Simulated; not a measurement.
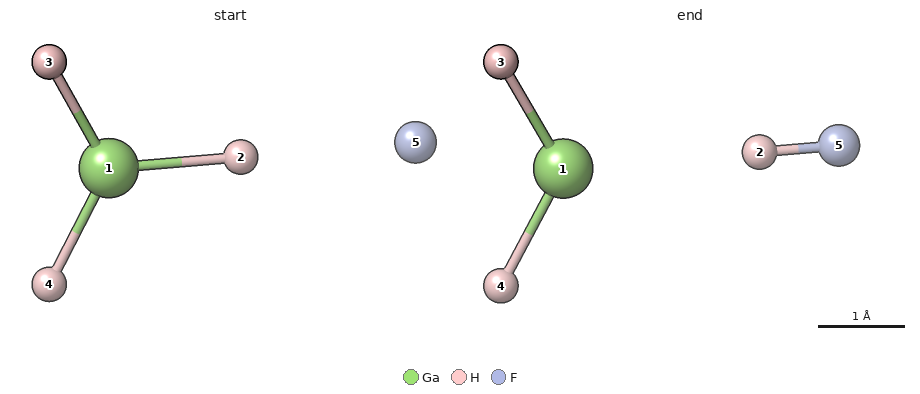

The structure of GaH₃F (multiplicity 2) before (left) and after (right) a relaxation, at one scale.

Style: ball-and-stick. Shown at a tilt.

The run was meant to prepare an end point of a later path (reaction) calculation, from a guessed geometry; whether the relaxed structure still is that end point isn't judged here.

Theory: UKS PBE-D4/def2-SVP. Settings: collinear spin; force threshold 0.03 eV/Å; at most 50 steps.

**Describe what moved and what it gained.**

After 9 accepted moves (10 points after the start) the energy has fallen by 46.9 kcal/mol. Largest force component: 1.1 eV/Å at the start, 0.0092 eV/Å at the end. The line search rejected the trial step at point 4 of the run, counted from 0. The largest move after the best rigid fit is that of H2, 0.70 Å. By element the largest moves are H 0.70 Å, F 0.44 Å, Ga 0.07 Å. Among the contacts that change: H2–F5 2.095 → 0.951 Å, Ga1–H2 1.580 → 2.352 Å, Ga1–H3 1.577 → 1.601 Å. New bonds form, among them: H2–F5 (2.09 → 0.95 Å). Bonds break, among them: Ga1–H2 (1.58 → 2.35 Å).

Time and hardware: the PBE-D4/def2-SVP relaxation behind this (5 atoms in its input) took 34 s of wall time on one thread of Arm Neoverse V1, with a peak memory of 0.14 GiB. The host was shared, so the time is rough. The program was a development build.
